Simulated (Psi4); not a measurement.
# CsCl (SMILES [Cl][Cs]): wB97X-V/def2-TZVPP (core potential)

Aim: the vertical ionisation energy of CsCl at wB97X-V/def2-TZVPP (core potential), from 2 runs. 

The results are computed with Psi4 1.11.

## Step 1: The system as given

CsCl has 2 atoms, charge 0, and is taken as a singlet. As SMILES, `[Cl][Cs]`. Geometry: the measured bond length.

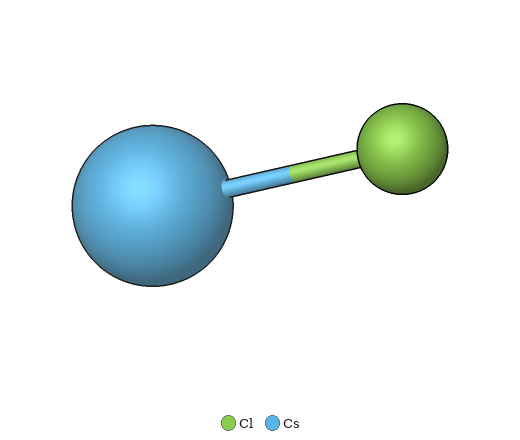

The structure, seen from a chosen angle (chlorine green, caesium blue).

## Step 2: The energy at wB97X-V/def2-TZVPP (core potential)

Input file calc.in:

```
memory 1.6 GB

molecule molecule1 {
  Cl
  Cs 1 2.906272
  symmetry c1
  no_reorient
  no_com
}

set globals {
  basis                def2-TZVPP
  puream               true
  e_convergence        1e-09
  d_convergence        1e-08
  scf_type             pk
  dft_radial_points    99
  dft_spherical_points 590
}

energy_value, wavefunction = energy("wb97x-v", return_wfn=True)
```

Launch:

```bash
psi4 -n 1 calc.in calc.out
```

calc.out:

```text
[...]
    !!!  WARNING: ECP capability is in beta. Please check occupations closely.  !!!
[...]
  Running in c1 symmetry.
[...]
  Nuclear repulsion =   27.858408721726676
[...]
  Multiplicity = 1
[...]
  Nalpha       = 13
  Nbeta        = 13
[...]
    Number of basis functions: 78
[...]
   @RKS iter   1:  -480.29217421541540   -6.76136e-01   5.22844e-03 DIIS/ADIIS
[...]
   @RKS iter  10:  -480.37091622432303   -2.68869e-11   9.42652e-09 DIIS
[...]
    Orbital Energies [Eh]
    ---------------------
    Doubly Occupied:
       1A   -101.364664     2A     -9.405230     3A     -7.154152
       4A     -7.154152     5A     -7.154117     6A     -1.187057
       7A     -0.791946     8A     -0.640199     9A     -0.640199
      10A     -0.630575    11A     -0.307039    12A     -0.306348
      13A     -0.306348
[...]
  @RKS Final Energy:  -480.37091622432303
   => Energetics <=
    Nuclear Repulsion Energy =             27.8584087217266756
    One-Electron Energy =                -726.8758006892592221
    Two-Electron Energy =                 241.6340292243757233
    DFT Exchange-Correlation Energy =     -23.0932214729102014
    Empirical Dispersion Energy =           0.0000000000000000
    VV10 Nonlocal Energy =                  0.1056679917441205
    Total Energy =                       -480.3709162243230253
[...]
 Multipole Moments:
 ------------------------------------------------------------------------------------
     Multipole            Electronic (a.u.)      Nuclear  (a.u.)        Total (a.u.)
 ------------------------------------------------------------------------------------
 L = 1.  Multiply by 2.5417464519 to convert [e a0] to [Debye]
 Dipole X            :          0.0000000            0.0000000            0.0000000
 Dipole Y            :         -0.0000000            0.0000000           -0.0000000
 Dipole Z            :         67.7459588          -63.6205596            4.1253992
 Magnitude           :                                                    4.1253992
[...]
```

It took 7.2 s on 1 thread of Intel Xeon 6975P-C (Granite Rapids), shared host; peak memory 0.53 GiB.

## Step 3: The doublet cation

Input file run.py:

```python
import psi4

psi4.set_memory('1600 MB')
psi4.set_num_threads(1)
psi4.core.set_output_file('output.dat', False)

geom = psi4.geometry("""
1 2
Cl     0.000000     0.000000     0.000000
Cs     0.000000     0.000000     2.906272
symmetry c1
""")

options = {'basis': 'def2-TZVPP', 'reference': 'uks', 'puream': True, 'e_convergence': 1e-09, 'd_convergence': 1e-08, 'scf_type': 'pk', 'dft_radial_points': 99, 'dft_spherical_points': 590, 'maxiter': 100}
psi4.set_options(options)

energy_value, wavefunction = psi4.energy('wb97x-v', return_wfn=True)
print('E =', round(energy_value, 9))
```

Launch:

```bash
python run.py
```

output.dat:

```text
[...]
    !!!  WARNING: ECP capability is in beta. Please check occupations closely.  !!!
[...]
  Running in c1 symmetry.
[...]
  Nuclear repulsion =   27.858408721726676
[...]
  Multiplicity = 2
[...]
  Nalpha       = 13
  Nbeta        = 12
[...]
    Number of basis functions: 78
[...]
   @UKS iter   1:  -480.03892036350913   -4.22962e-01   2.68430e-03 ADIIS/DIIS
[...]
   @UKS iter  11:  -480.05710173171718   -7.04858e-12   5.53501e-09 DIIS
[...]
   @S^2 Observed:                7.530653375E-01
[...]
    Orbital Energies [Eh]
    ---------------------
    Alpha Occupied:
       1A   -101.740750     2A     -9.777811     3A     -7.543569
       4A     -7.521332     5A     -7.521332     6A     -1.386866
       7A     -1.152924     8A     -0.849472     9A     -0.832923
      10A     -0.832923    11A     -0.675970    12A     -0.634448
      13A     -0.634448
    Alpha Virtual:
      14A     -0.127367    15A     -0.079036    16A     -0.078895
      17A     -0.078895    18A     -0.070430    19A     -0.070426
      20A     -0.062668    21A     -0.062668    22A     -0.051792
      23A     -0.040271    24A     -0.024997    25A     -0.024997
[...]
  @UKS Final Energy:  -480.05710173171718
   => Energetics <=
    Nuclear Repulsion Energy =             27.8584087217266756
    One-Electron Energy =                -719.0168830429036007
    Two-Electron Energy =                 233.9510985766622753
    DFT Exchange-Correlation Energy =     -22.9528680739162567
    Empirical Dispersion Energy =           0.0000000000000000
    VV10 Nonlocal Energy =                  0.1031420867137645
    Total Energy =                       -480.0571017317171822
[...]
 Multipole Moments:
 ------------------------------------------------------------------------------------
     Multipole            Electronic (a.u.)      Nuclear  (a.u.)        Total (a.u.)
 ------------------------------------------------------------------------------------
 L = 1.  Multiply by 2.5417464519 to convert [e a0] to [Debye]
 Dipole X            :         -0.0000008            0.0000000           -0.0000008
 Dipole Y            :         -0.0000007            0.0000000           -0.0000007
 Dipole Z            :         64.4919117          -63.6205596            0.8713521
 Magnitude           :                                                    0.8713521
[...]
```

Standard output:

```text
E = -480.057101732
```

Wall time 8.7 s (1 thread of Intel Xeon 6975P-C (Granite Rapids), shared host); peak memory 0.53 GiB.

## Step 4: Outcome

Level: wB97X-V/def2-TZVPP (core potential).

```
                                          quantity          value
                        singlet CsCl: total energy  -480.37092 Eh
                       singlet CsCl: dipole moment        10.49 D
                         singlet CsCl: HOMO energy       -8.34 eV
                         singlet CsCl: LUMO energy       -0.14 eV
                       singlet CsCl: HOMO–LUMO gap        8.19 eV
                      doublet cation: total energy  -480.05710 Eh
doublet cation: HOMO energy (highest over α and β)      -16.85 eV
 doublet cation: LUMO energy (lowest over α and β)       -8.82 eV
                              doublet cation: ⟨S²⟩          0.753
vertical ionisation energy (to the doublet cation)       8.539 eV
```

In words: Removing an electron at fixed nuclei costs 8.54 eV (824 kJ/mol). The negative HOMO energy of the first species, 8.34 eV, lies 0.20 eV below that difference.
